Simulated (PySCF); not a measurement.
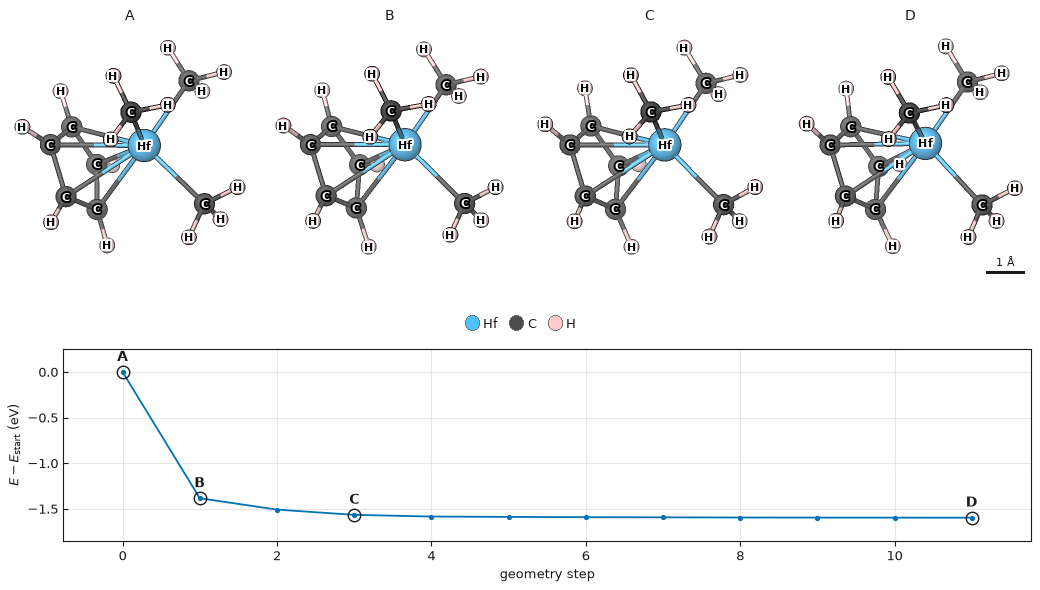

Frames of a relaxation of C8H14Hf, marked on the history of the run. A ball-and-stick model, seen at a tilt.

The start comes from GFN2-xTB. Its atoms were then displaced at random by about 0.03 Å.

Computed with PySCF 2.14.0, density-fitted response routines, PBE0-D3(BJ)/def2-SVP geometry optimisation, gas phase. 

What happens along the run?

Answer. An H atom moves most after the best rigid fit: 0.22 Å. By element the largest moves are H 0.22 Å, C 0.11 Å, Hf 0.10 Å. Some distances before and after: C–Hf 2.347 → 2.226 Å, C–C 1.308 → 1.415 Å, C–H 1.193 → 1.090 Å, C–H 1.201 → 1.105 Å. Bond angles that change, for instance: Hf–C–H 130.2° → 118.0°, Hf–C–H 128.3° → 117.6°, C–C–H 135.8° → 126.2°. Over 11 geometry steps the energy falls by 1.596 eV. Cost: 6.7 min on 1 thread of Arm Neoverse V1 (shared host). From step 0 to 1: H atoms move most (0.16 Å), energy −1.383 eV. From step 1 to 3: an H atom moves most (0.10 Å), energy −0.182 eV. From step 3 to 11: an H atom moves most (0.09 Å), energy −0.031 eV.
